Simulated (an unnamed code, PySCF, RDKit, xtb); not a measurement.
# Which structure has the formula CH2BClF2?, part 2 of 2

Only the formula CH2BClF2 is given. Aim: find the structure of lowest free energy at 298.15 K, then its properties.

xtb, the unnamed code and PySCF; isolated molecules. The steps go on from the part before.

### Step 13. Density, orbitals and dipole (PBE0/def2-TZVPD)

input.yaml reads:

```yaml
crystal:
  periodic: [false, false, false]
  atoms:
    - {symbol: C, position_ang: [-2.273173, 0.375508, 2.109489]}
    - {symbol: B, position_ang: [-0.827571, 0.265063, 2.717847]}
    - {symbol: Cl, position_ang: [-3.547645, 0.765814, 3.314056]}
    - {symbol: F, position_ang: [-0.552482, 0.433538, 3.991828]}
    - {symbol: F, position_ang: [0.181160, -0.014746, 1.907985]}
    - {symbol: H, position_ang: [-2.539434, -0.572456, 1.614559]}
    - {symbol: H, position_ang: [-2.286560, 1.148503, 1.324209]}
basis:
  gaussian: {orbitals: def2-TZVPD}
hamiltonian: {xc: pbe0}
output: {forces: true, orbitals: {seedname: orbitals}}
```

On the command line:

```bash
$ dft run input.yaml --threads 1 --pin off --max-ram 2610MiB --events-out events.jsonl --progress --plain --runs-dir runs
```

The log of the run (excerpt; [...] marks lines left out):

```text
Warning: RAYON_NUM_THREADS=1 ignored (pool sized by the plan → 1); use --threads N
Functional definition: PBE0
  name "PBE0"
[...]
1143 factors; their error is unknown
[...]
mean field -19697.75231156 eV, -723.8790458339 hartree, gradient 1.9e-5 eV, S^2 0.000000; 0 other end points of the search recorded, 0 dependent functions left out
[...]
reference -19697.75236091 eV, -723.8790476473 hartree; 24, 24 occupied and 194, 194 virtual orbitals, 1143 factors
[...]
Atom 2 at    -3.547645     0.765814     3.314056 Å, force     0.350197    -0.114328    -0.372175 eV/Å
Atom 3 at    -0.552482     0.433538     3.991828 Å, force    -0.035543    -0.017597    -0.141885 eV/Å
Atom 4 at     0.181160    -0.014746     1.907985 Å, force    -0.120365     0.028836     0.069440 eV/Å
Atom 5 at    -2.539434    -0.572456     1.614559 Å, force     0.015934     0.266230     0.170819 eV/Å
Atom 6 at    -2.286560     1.148503     1.324209 Å, force    -0.050783    -0.190290     0.248411 eV/Å
Dipole moment:     0.000861    -0.058334    -0.345469 e Å
```

Run time: 5.7 s. Hardware: 1 thread of Intel Xeon 6975P-C (Granite Rapids), shared host.

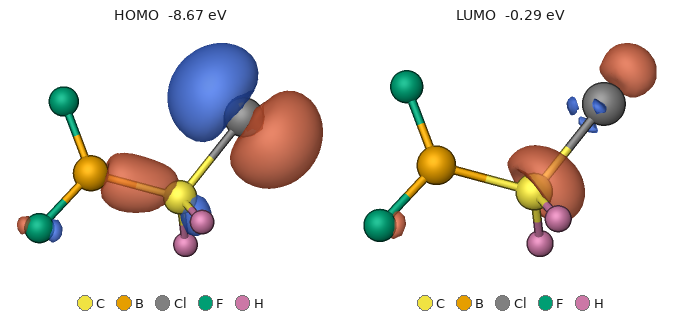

Frontier orbitals of this run, surfaces at ±0.2 Å^-3/2.

### Step 14. Frequencies after a tight-binding relaxation (GFN2-xTB)

start.xyz reads:

```xyz
7
c893b
C     -2.273173     0.375508     2.109489
B     -0.827571     0.265063     2.717847
Cl    -3.547645     0.765814     3.314056
F     -0.552482     0.433538     3.991828
F      0.181160    -0.014746     1.907985
H     -2.539434    -0.572456     1.614559
H     -2.286560     1.148503     1.324209
```

On the command line:

```bash
$ xtb start.xyz --gfn 2 --ohess tight
```

The log of the run (excerpt; [...] marks lines left out):

```text
[...]
         ::                     SUMMARY                     ::
         :::::::::::::::::::::::::::::::::::::::::::::::::::::
         :: total energy             -18.494762537603 Eh    ::
         :: gradient norm              0.000251572972 Eh/a0 ::
         :: HOMO-LUMO gap              4.554562684310 eV    ::
         ::.................................................::
         :: SCC energy               -18.576068385460 Eh    ::
         :: -> isotropic ES            0.056891775337 Eh    ::
         :: -> anisotropic ES          0.000441073040 Eh    ::
         :: -> anisotropic XC         -0.002478804221 Eh    ::
         :: -> dispersion             -0.003158023455 Eh    ::
         :: repulsion energy           0.081305847857 Eh    ::
         :: add. restraining           0.000000000000 Eh    ::
         :: total charge               0.000000000000 e     ::
         :::::::::::::::::::::::::::::::::::::::::::::::::::::
[...]
          | TOTAL ENERGY              -18.494762537615 Eh   |
          | TOTAL ENTHALPY            -18.452226476421 Eh   |
          | TOTAL FREE ENERGY         -18.489074053205 Eh   |
          | GRADIENT NORM               0.000251652515 Eh/α |
[...]
```

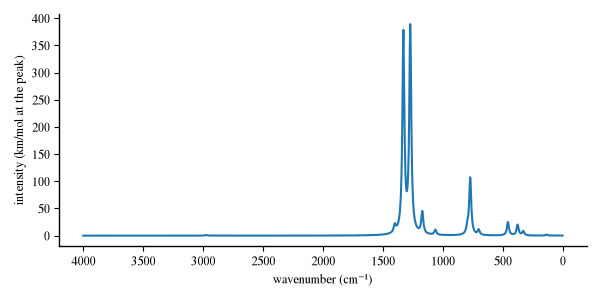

Harmonic infrared spectrum, unscaled, lines broadened by 10 cm⁻¹.

### Step 15. Electronic excitations (TD-B3LYP/def2-SVPD)

An in-house driver calls PySCF's response routines at TD-B3LYP/def2-SVPD; it has no typed input.

The log of the run:

```text
coarse grid: 7208 points
cycle   1  E = -723.7256975553  dE =  4.218e-01  |g| = 5.959e-01  |ddm| = 3.357e+00
cycle   2  E = -723.6456247036  dE =  8.007e-02  |g| = 9.437e-01  |ddm| = 1.285e+00
cycle   3  E = -723.7883840908  dE = -1.428e-01  |g| = 5.371e-02  |ddm| = 6.878e-01
cycle   4  E = -723.7890044635  dE = -6.204e-04  |g| = 1.863e-02  |ddm| = 8.419e-02
cycle   5  E = -723.7890789296  dE = -7.447e-05  |g| = 6.784e-03  |ddm| = 2.758e-02
cycle   6  E = -723.7890906466  dE = -1.172e-05  |g| = 1.276e-03  |ddm| = 9.516e-03
cycle   7  E = -723.7890910198  dE = -3.732e-07  |g| = 3.800e-04  |ddm| = 1.924e-03
final grid: 68120 points
cycle   8  E = -723.8675006476  dE = -3.939e-05  |g| = 3.356e-03  |ddm| = 4.823e-02
cycle   9  E = -723.8674985512  dE =  2.096e-06  |g| = 4.389e-03  |ddm| = 8.237e-03
cycle  10  E = -723.8675033581  dE = -4.807e-06  |g| = 3.920e-04  |ddm| = 4.833e-03
cycle  11  E = -723.8675033972  dE = -3.913e-08  |g| = 1.400e-04  |ddm| = 7.114e-04
cycle  12  E = -723.8675034003  dE = -3.085e-09  |g| = 6.565e-05  |ddm| = 1.475e-04
cycle  13  E = -723.8675034010  dE = -6.900e-10  |g| = 5.815e-06  |ddm| = 5.248e-05
converged SCF energy = -723.8675034010

Static polarisability (au): isotropic 40.981, principal 33.883 39.358 49.702

Singlet excitations
state   eV       nm        f      main configurations
  1   6.8417    181.2   0.00113   H->L 0.95
  2   6.8743    180.4   0.00244   H->L+1 0.79, H->L+2 0.15
  3   7.0251    176.5   0.00371   H-1->L+1 0.77, H-1->L+2 0.17
  4   7.0669    175.4   0.00597   H-1->L 0.95
  5   7.4401    166.6   0.00812   H->L+2 0.83, H->L+1 0.15
  6   7.5711    163.8   0.00944   H-1->L+2 0.81, H-1->L+1 0.17
  7   8.7506    141.7   0.02960   H->L+3 0.96
  8   8.8667    139.8   0.00012   H-1->L+3 0.91

Triplet excitations (Tamm-Dancoff, eV): 6.2128 6.3405 6.5388
```

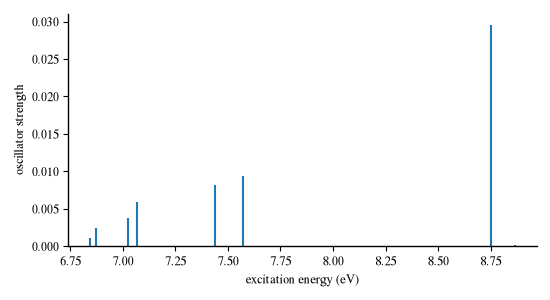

Vertical excitations as sticks.

The roots found:

| excited state | energy (eV) | strength |
| --- | --- | --- |
| 1 | 6.842 | 0.0011 |
| 2 | 6.874 | 0.0024 |
| 3 | 7.025 | 0.0037 |
| 4 | 7.067 | 0.0060 |
| 5 | 7.440 | 0.0081 |
| 6 | 7.571 | 0.0094 |
| 7 | 8.751 | 0.0296 |
| 8 | 8.867 | 0.0001 |

### Step 16. NMR shieldings (GIAO PBE0/pcSseg-1)

An in-house driver calls PySCF's response routines at GIAO PBE0/pcSseg-1; it has no typed input.

The log of the run:

```text
coarse grid: 7208 points
cycle   1  E = -723.6119127963  dE =  4.588e-01  |g| = 6.044e-01  |ddm| = 2.272e+00
cycle   2  E = -723.5580851809  dE =  5.383e-02  |g| = 8.787e-01  |ddm| = 7.706e-01
cycle   3  E = -723.6728295512  dE = -1.147e-01  |g| = 4.432e-02  |ddm| = 4.314e-01
cycle   4  E = -723.6732160793  dE = -3.865e-04  |g| = 1.863e-02  |ddm| = 4.944e-02
cycle   5  E = -723.6732859145  dE = -6.984e-05  |g| = 5.520e-03  |ddm| = 1.489e-02
cycle   6  E = -723.6732925430  dE = -6.629e-06  |g| = 1.533e-03  |ddm| = 5.834e-03
final grid: 68120 points
cycle   7  E = -723.7095486908  dE = -4.569e-05  |g| = 5.770e-03  |ddm| = 1.445e-02
cycle   8  E = -723.7095452532  dE =  3.438e-06  |g| = 6.717e-03  |ddm| = 7.994e-03
cycle   9  E = -723.7095554494  dE = -1.020e-05  |g| = 7.984e-04  |ddm| = 4.872e-03
cycle  10  E = -723.7095555542  dE = -1.048e-07  |g| = 2.170e-04  |ddm| = 7.506e-04
cycle  11  E = -723.7095555608  dE = -6.533e-09  |g| = 6.676e-05  |ddm| = 1.288e-04
cycle  12  E = -723.7095555614  dE = -6.569e-10  |g| = 1.157e-05  |ddm| = 4.901e-05
converged SCF energy = -723.7095555614

GIAO shielding tensors (ppm)
atom      isotropic    diamagn.    paramagn.     s11        s22        s33       span
  0 C      153.978     252.712     -98.734    133.390    138.410    190.134     56.744
  1 B       72.760     192.572    -119.812     51.513     81.008     85.760     34.247
  2 Cl     918.399    1141.222    -222.823    818.550    828.353   1108.295    289.744
  3 F      234.634     462.196    -227.562     45.316    279.344    379.241    333.925
  4 F      245.074     474.129    -229.054     66.219    293.332    375.672    309.453
  5 H       28.242      30.168      -1.927     22.473     27.273     34.979     12.507
  6 H       28.242      30.905      -2.663     22.468     27.276     34.981     12.513
```

Isotropic shieldings, averaged over atoms that the bond graph makes equivalent (absolute, not shifts):

| atoms | shielding (ppm) |
| --- | --- |
| C1 | 154.0 |
| B2 | 72.8 |
| Cl3 | 918.4 |
| F4, F5 | 239.9 |
| H6, H7 | 28.24 |

### Step 17. The cation at the same geometry (PBE0/def2-TZVPD)

input.yaml, as its differences from that of step 13:

```diff
@@ -12,3 +12,4 @@
   gaussian: {orbitals: def2-TZVPD}
+total_charge: 1
+magnetization: {spin_polarized: true, initial_magnetization: 1}
 hamiltonian: {xc: pbe0}
-output: {forces: true, orbitals: {seedname: orbitals}}
```

On the command line:

```bash
$ dft run input.yaml --threads 1 --pin off --max-ram 2610MiB --events-out events.jsonl --progress --plain --runs-dir runs
```

The log of the run (excerpt; [...] marks lines left out):

```text
Warning: RAYON_NUM_THREADS=1 ignored (pool sized by the plan → 1); use --threads N
[... 2 set-up lines as earlier in the session ...]
[...]
1143 factors; their error is unknown
[...]
mean field -19686.52792561 eV, -723.4665572584 hartree, gradient 3.6e-6 eV, S^2 0.754133; 2 other end points of the search recorded, 0 dependent functions left out
reference -19686.52796405 eV, -723.4665586710 hartree; 24, 23 occupied and 194, 195 virtual orbitals, 1143 factors
Total energy: -19686.52796405 eV, -723.4665586710 hartree
```

Wall time 23 s (1 thread of Intel Xeon 6975P-C (Granite Rapids), shared host); peak memory 0.86 GiB.

Difference from the parent: 11.22 eV.

### Step 18. The anion at the same geometry (PBE0/def2-TZVPD)

input.yaml, as its differences from that of step 17:

```diff
@@ -11,5 +11,11 @@
 basis:
-  gaussian: {orbitals: def2-TZVPD}
-total_charge: 1
-magnetization: {spin_polarized: true, initial_magnetization: 1}
-hamiltonian: {xc: pbe0}
+  gaussian:
+    orbitals: def2-TZVPD
+total_charge: -1
+hamiltonian:
+  xc: pbe0
+magnetization:
+  spin_polarized: true
+  initial_magnetization: 1
+scf:
+  lower_state_search: off
```

On the command line:

```bash
$ dft run input.yaml --threads 1 --pin off --max-ram 2610MiB --events-out events.jsonl --progress --plain --runs-dir runs
```

The log of the run (excerpt; [...] marks lines left out):

```text
Warning: RAYON_NUM_THREADS=1 ignored (pool sized by the plan → 1); use --threads N
[... 2 set-up lines as earlier in the session ...]
[...]
1143 factors; their error is unknown
[...]
a density is far from that of the atoms, so the factors are made again for it
1451 factors; integrals over basis functions are off by at most 1.4e-3 eV
[...]
mean field -19697.12350070 eV, -723.8559374607 hartree, gradient 2.1e-6 eV, S^2 0.750114; 0 other end points of the search recorded, 0 dependent functions left out
reference -19697.12353185 eV, -723.8559386055 hartree; 25, 24 occupied and 193, 194 virtual orbitals, 1451 factors
Total energy: -19697.12353185 eV, -723.8559386055 hartree
Checks for a lower state left out: stability, starts, cluster_reference, orbital_swaps, neighbouring_geometries, increment
```

Wall time 12 s (1 thread of Intel Xeon 6975P-C (Granite Rapids), shared host); peak memory 0.55 GiB.

Parent less the species with the added electron: -0.63 eV. The extra electron isn't bound at this geometry, so the number measures the basis, not the molecule.

### Step 19. The triplet at the same geometry (PBE0/def2-TZVPD)

input.yaml reads:

```yaml
crystal:
  periodic: [false, false, false]
  atoms:
    - symbol: C
      position_ang: [-2.273173, 0.375508, 2.109489]
    - symbol: B
      position_ang: [-0.827571, 0.265063, 2.717847]
    - symbol: Cl
      position_ang: [-3.547645, 0.765814, 3.314056]
    - symbol: F
      position_ang: [-0.552482, 0.433538, 3.991828]
    - symbol: F
      position_ang: [0.181160, -0.014746, 1.907985]
    - symbol: H
      position_ang: [-2.539434, -0.572456, 1.614559]
    - symbol: H
      position_ang: [-2.286560, 1.148503, 1.324209]
basis:
  gaussian:
    orbitals: def2-TZVPD
hamiltonian:
  xc: {name: PBE0}
magnetization:
  spin_polarized: true
  initial_magnetization: 2
```

On the command line:

```bash
$ dft run input.yaml --threads 1 --pin off --max-ram 2610MiB --events-out events.jsonl --progress --plain --runs-dir runs
```

The log of the run (excerpt; [...] marks lines left out):

```text
Warning: RAYON_NUM_THREADS=1 ignored (pool sized by the plan → 1); use --threads N
[... 2 set-up lines as earlier in the session ...]
[...]
1143 factors; their error is unknown
[...]
mean field -19691.52110174 eV, -723.6500530966 hartree, gradient 4.0e-6 eV, S^2 2.005668; 4 other end points of the search recorded, 0 dependent functions left out
reference -19691.52115746 eV, -723.6500551442 hartree; 25, 23 occupied and 193, 195 virtual orbitals, 1143 factors
Total energy: -19691.52115746 eV, -723.6500551442 hartree
```

Wall time 28 s (1 thread of Intel Xeon 6975P-C (Granite Rapids), shared host); peak memory 0.86 GiB.

It lies 6.23 eV above the singlet.

### Step 20. Stability of the closed-shell solution (PBE0/def2-SVP)

input.py reads:

```python
from pyscf import gto, dft

system = gto.Mole()
system.atom = [
    ('C', (-2.273173, 0.375508, 2.109489)),
    ('B', (-0.827571, 0.265063, 2.717847)),
    ('Cl', (-3.547645, 0.765814, 3.314056)),
    ('F', (-0.552482, 0.433538, 3.991828)),
    ('F', (0.181160, -0.014746, 1.907985)),
    ('H', (-2.539434, -0.572456, 1.614559)),
    ('H', (-2.286560, 1.148503, 1.324209)),
]
system.basis = 'def2-svp'
system.verbose = 3
system.max_memory = 1860
system.build()

mf = dft.RKS(system)
mf.xc = 'pbe0'
mf = mf.density_fit(auxbasis='def2-universal-jkfit')
mf.max_cycle = 100
mf.grids.level = 3
mf.kernel()
if not mf.converged:
    mf = mf.newton().run(mf.mo_coeff, mf.mo_occ)

e_tot = mf.e_tot
print('Final energy', e_tot)
mo_i, mo_e, stable_i, stable_e = mf.stability(internal=True, external=True, return_status=True)
print('stable: internal', stable_i, 'external', stable_e)
```

On the command line:

```bash
$ OMP_NUM_THREADS=1 python input.py
```

The log of the run:

```text
converged SCF energy = -723.403407618619
Final energy -723.4034076186194
<class 'pyscf.df.df_jk.DFRKS'> wavefunction is stable in the internal stability analysis
<class 'pyscf.df.df_jk.DFRKS'> wavefunction is stable in the real -> complex stability analysis
<class 'pyscf.df.df_jk.DFRKS'> wavefunction is stable in the RHF/RKS -> UHF/UKS stability analysis
stable: internal True external True
```

### Step 21. What came out

This closing draws on all 2 parts.

```
                                                        quantity                                                                    value
                                          lowest structure found                                                    FB(F)CCl, singlet, Cs
                                                   next finalist                              FB(F)CCl, singlet, 0.3 kcal/mol higher in G
                       share at equilibrium, among the finalists                                                                   64.3 %
                                                          funnel  24 starts, 16 minima at GFN2-xTB, 7 screening runs, 3 relaxed, 3 ranked
harmonic wavenumbers, lowest and highest (B3LYP-D3(BJ)/def2-SVP)                                                         43 and 3113 cm⁻¹
                             rotational constants, same geometry                                            0.3031, 0.06995, 0.05744 cm⁻¹
                                 dipole moment (PBE0/def2-TZVPD)                                                                   1.68 D
                                   HOMO energy (PBE0/def2-TZVPD)                                                                 -8.67 eV
                                   LUMO energy (PBE0/def2-TZVPD)                                                                 -0.29 eV
                                 HOMO–LUMO gap (PBE0/def2-TZVPD)                                                                  8.38 eV
                          lowest excitation (TD-B3LYP/def2-SVPD)                                                      6.84 eV (f = 0.001)
                    strongest of the states computed, same level                                                      8.75 eV (f = 0.030)
             lowest triplet excitation, same level, Tamm-Dancoff                                                                  6.21 eV
                                      vertical ionisation energy                                                                 11.22 eV
                                      vertical electron affinity                       -0.63 eV (unbound: the value depends on the basis)
                                   vertical triplet less singlet                                                                 +6.23 eV
```

The search ends on `FB(F)CCl`. The next finalist is drawn with the same bonds. At 0.3 kcal/mol the two aren't resolved. GFN2-xTB, HF/STO-3G, r2SCAN-D4/def2-SVP, B3LYP-D3(BJ)/def2-SVP, HF/def2-SVP and MP2/def2-SVP already put its bonding pattern lowest among the structures in one piece. Lowest found is not proven lowest: the search is finite, and each finalist counts with one conformer. Patterns outside the rules of the enumeration were met only by chance. The lowest isomer need not be the one that is made and kept in a bottle, which depends on barriers.
